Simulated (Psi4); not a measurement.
Property calculation of H2O

- system: H2O, SMILES O
- method: BP86/pcseg-1, RKS (Psi4 1.11)

The geometry comes from this level: PBE0-D4/def2-TZVP.

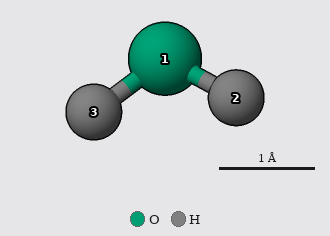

**Figure 1.** The structure as given in the input (ball-and-stick view, seen at a tilt; atoms are numbered from 1 in the order of the input). Bond lengths as drawn: H–O 0.96 Å.

### Input file (job.dat)
```
memory 1600 MB

molecule {
  0 1
  O     -0.57202010     0.37832317    -0.26569549
  H      0.88155724     1.03632581     0.59583065
  H     -0.30953714    -1.41464898    -0.33013515
  units au
  symmetry c1
}

set globals {
  basis                pcseg-1
  puream               true
  scf_type             pk
  dft_radial_points    99
  dft_spherical_points 590
}

energy_value, wavefunction = energy('bp86', return_wfn=True)
oeprop(wavefunction, 'DIPOLE', 'QUADRUPOLE', 'MULLIKEN_CHARGES', 'LOWDIN_CHARGES', title='BP86')
```

Machine: 1 thread of AMD EPYC (Zen 3), 64 GiB of memory available, shared host.

Run as:
```bash
psi4 -i job.dat -o job.out -n 1
```

### What the program printed
```
Psi4 1.11 release

   => Loading Basis Set <=

    Name: PCSEG-1
    Role: ORBITAL
    Keyword: BASIS

         ---------------------------------------------------------
                                   SCF
                              RKS Reference
                        1 Threads,   1525 MiB Core
         ---------------------------------------------------------

  ==> Geometry <==

    Molecular point group: c1
    Full point group: Cs

    Geometry (in Bohr), charge = 0, multiplicity = 1:

       Center              X                  Y                   Z               Mass
    ------------   -----------------  -----------------  -----------------  -----------------
         O           -0.105684149018     0.063834598905     0.000000000000    15.994914619570
         H            1.582710670059     0.725200445033    -0.000000000000     1.007825032230
         H            0.094573467690    -1.738301853115    -0.000000000000     1.007825032230

  Running in c1 symmetry.

  Rotational constants: A =     27.63130  B =     14.42217  C =      9.47611 [cm^-1]
  Rotational constants: A = 828365.51060  B = 432365.83416  C = 284086.65055 [MHz]
  Nuclear repulsion =    9.171300737834468

  Charge       = 0
  Multiplicity = 1
  Electrons    = 10
  Nalpha       = 5
  Nbeta        = 5

  ==> Algorithm <==

  SCF Algorithm Type is PK.
  DIIS enabled.
  MOM disabled.
  Fractional occupation disabled.
  Guess Type is SAD.
  Energy threshold   = 1.00e-06
  Density threshold  = 1.00e-06
  Integral threshold = 1.00e-12

  ==> Primary Basis <==

  Basis Set: PCSEG-1
    Blend: PCSEG-1
    Number of shells: 12
    Number of basis functions: 24
    Number of Cartesian functions: 25
    Spherical Harmonics?: true
    Max angular momentum: 2

  ==> DFT Potential <==

   => LibXC <=

    Version 7.1.2

   => Composite Functional: BP86 <=

    BP86 GGA Exchange-Correlation Functional

    Deriv               =              1
    GGA                 =           TRUE
    Meta                =          FALSE

    Exchange Hybrid     =          FALSE
    MP2 Hybrid          =          FALSE

   => Exchange Functionals <=

    1.0000     XC_GGA_X_B88

   => Correlation Functionals <=

    1.0000     XC_GGA_C_P86

   => LibXC Density Thresholds  <==

    XC_GGA_C_P86:  1.00E-15
    XC_GGA_X_B88:  1.00E-15

   => Molecular Quadrature <=

    Radial Scheme          =       TREUTLER
    Pruning Scheme         =           NONE
    Nuclear Scheme         =       TREUTLER

    Blocking Scheme        =         OCTREE
    BS radius alpha        =              1
    Pruning alpha          =              1
    Radial Points          =             99
    Spherical Points       =            590
    Total Points           =         170250
    Total Blocks           =           1307
    Max Points             =            256
    Max Functions          =             24
    Weights Tolerance      =       1.00E-15

  ==> Integral Setup <==

  Using in-core PK algorithm.
   Calculation information:
      Number of atoms:                   3
      Number of AO shells:              12
      Number of primitives:             23
      Number of atomic orbitals:        25
      Number of basis functions:        24

      Integral cutoff                 1.00e-12
      Number of threads:                 1

  Performing in-core PK
  Using 90300 doubles for integral storage.
  We computed 3081 shell quartets total.
  Whereas there are 3081 unique shell quartets.

  ==> DiskJK: Disk-Based J/K Matrices <==

    J tasked:                  Yes
    K tasked:                   No
    wK tasked:                  No
    Memory [MiB]:             1027
    Schwarz Cutoff:          1E-12

  Cached 100.0% of DFT collocation blocks in 0.115 [GiB].

  Minimum eigenvalue in the overlap matrix is 4.4693017582E-02.
  Reciprocal condition number of the overlap matrix is 1.2069923051E-02.
    Using symmetric orthogonalization.

  ==> Pre-Iterations <==

  SCF Guess: Superposition of Atomic Densities via on-the-fly atomic UHF (no occupation information).

   -------------------------
    Irrep   Nso     Nmo
   -------------------------
     A         24      24
   -------------------------
    Total      24      24
   -------------------------

  ==> Iterations <==

                        Total Energy        Delta E     RMS |[F,P]|

   @RKS iter SAD:   -76.11009861257376   -7.61101e+01   0.00000e+00
   @RKS iter   1:   -76.21267650814450   -1.02578e-01   3.05773e-02 DIIS/ADIIS
   @RKS iter   2:   -75.80167047727475    4.11006e-01   5.16375e-02 DIIS/ADIIS
   @RKS iter   3:   -76.40363253904759   -6.01962e-01   5.40842e-03 DIIS/ADIIS
   @RKS iter   4:   -76.40926601246603   -5.63347e-03   1.53496e-04 DIIS/ADIIS
   @RKS iter   5:   -76.40927085788127   -4.84542e-06   1.60326e-05 DIIS
   @RKS iter   6:   -76.40927091654217   -5.86609e-08   3.96110e-06 DIIS
   @RKS iter   7:   -76.40927091984176   -3.29959e-09   4.60702e-07 DIIS
  Energy and wave function converged.

  ==> Post-Iterations <==

   Electrons on quadrature grid:
      Ntotal   =    9.9999999880 ; deviation = -1.200e-08

    Orbital Energies [Eh]
    ---------------------

    Doubly Occupied:

       1A    -18.758061     2A     -0.921565     3A     -0.476242
       4A     -0.324030     5A     -0.247966

    Virtual:

       6A      0.018848     7A      0.092214     8A      0.492534
       9A      0.554482    10A      0.749024    11A      0.754982
      12A      0.853249    13A      1.304812    14A      1.503268
      15A      1.566283    16A      1.692681    17A      2.013802
      18A      2.315212    19A      2.326455    20A      2.628031
      21A      2.677755    22A      2.949180    23A      3.287092
      24A      3.476744

    Final Occupation by Irrep:
              A
    DOCC [     5 ]
    NA   [     5 ]
    NB   [     5 ]

  @RKS Final Energy:   -76.40927091984176

   => Energetics <=

    Nuclear Repulsion Energy =              9.1713007378344678
    One-Electron Energy =                -123.0153394923642338
    Two-Electron Energy =                  46.7771054947378531
    DFT Exchange-Correlation Energy =      -9.3423376600498464
    Empirical Dispersion Energy =           0.0000000000000000
    VV10 Nonlocal Energy =                  0.0000000000000000
    Total Energy =                        -76.4092709198417595

Computation Completed

Properties will be evaluated at   0.000000,   0.000000,   0.000000 [a0]

Properties computed using the SCF density matrix

 Multipole Moments:

 ------------------------------------------------------------------------------------
     Multipole            Electronic (a.u.)      Nuclear  (a.u.)        Total (a.u.)
 ------------------------------------------------------------------------------------

 L = 1.  Multiply by 2.5417464519 to convert [e a0] to [Debye]
 Dipole X            :         -0.1541898            0.8318109            0.6776212
 Dipole Y            :          0.0931189           -0.5024246           -0.4093057
 Dipole Z            :          0.0000000           -0.0000000            0.0000000
 Magnitude           :                                                    0.7916449

 ------------------------------------------------------------------------------------

	total time  =          2 seconds =       0.03 minutes

Properties will be evaluated at   0.000000,   0.000000,   0.000000 [a0]

Properties computed using the BP86 density matrix

 Multipole Moments:

 ------------------------------------------------------------------------------------
     Multipole            Electronic (a.u.)      Nuclear  (a.u.)        Total (a.u.)
 ------------------------------------------------------------------------------------

 L = 1.  Multiply by 2.5417464519 to convert [e a0] to [Debye]
 Dipole X            :         -0.1541898            0.8318109            0.6776212
 Dipole Y            :          0.0931189           -0.5024246           -0.4093057
 Dipole Z            :          0.0000000           -0.0000000            0.0000000
 Magnitude           :                                                    0.7916449

 L = 2.  Multiply by 1.3450342976 to convert [e a0^2] to [Debye ang]
 Quadrupole XX       :         -6.7115722            2.6032703           -4.1083018
 Quadrupole XY       :         -0.4092527            0.9294148            0.5201621
 Quadrupole XZ       :         -0.0000000           -0.0000000           -0.0000000
 Quadrupole YY       :         -7.1416885            3.5802079           -3.5614806
 Quadrupole YZ       :         -0.0000000           -0.0000000           -0.0000000
 Quadrupole ZZ       :         -5.4342685            0.0000000           -5.4342685
 Traceless XX        :         -0.2823958            0.5421109            0.2597151
 Traceless YY        :         -0.7125121            1.5190485            0.8065364
 Traceless ZZ        :          0.9949079           -2.0611594           -1.0662515

 ------------------------------------------------------------------------------------
  Mulliken Charges: (a.u.)
   Center  Symbol    Alpha    Beta     Spin     Total
       1     O     4.21174  4.21174  0.00000 -0.42348
       2     H     0.39412  0.39412  0.00000  0.21175
       3     H     0.39413  0.39413  0.00000  0.21173

   Total alpha =  5.00000, Total beta =  5.00000, Total charge =  0.00000

  Lowdin Charges: (a.u.)
   Center  Symbol    Alpha    Beta     Spin     Total
       1     O     4.13886  4.13886  0.00000 -0.27772
       2     H     0.43056  0.43056  0.00000  0.13887
       3     H     0.43058  0.43058  0.00000  0.13885

  Total alpha =  5.00000, Total beta =  5.00000, Total charge =  0.00000

    Psi4 run time: 0:00:02.01
```

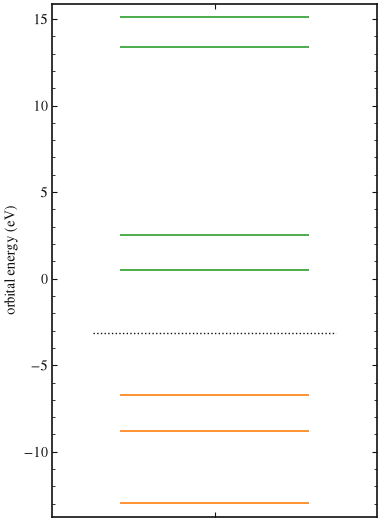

**Figure 2.** Orbital energies near the frontier; the dotted line parts filled from empty levels, and levels within 0.02 eV of each other stand side by side. Highest filled −6.75 eV, lowest empty 0.51 eV, 7.26 eV apart.

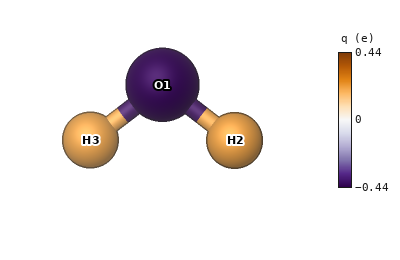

**Figure 3.** Mulliken charges, as the colour of each atom (ball-and-stick view, seen on its broad side; atoms are numbered from 1 in the order of the input). By element: O −0.42 and H +0.21 e.

### Key numbers

```json
{"quantity": "outcome", "value": "converged"}
{"quantity": "total energy", "value": "−76.409271 hartree"}
{"quantity": "basis functions", "value": "24"}
{"quantity": "HOMO", "value": "−6.75 eV"}
{"quantity": "LUMO", "value": "0.51 eV"}
{"quantity": "dipole moment", "value": "2.01 D"}
{"quantity": "wall time", "value": "3.3 s"}
{"quantity": "peak memory", "value": "0.33 GiB"}
```
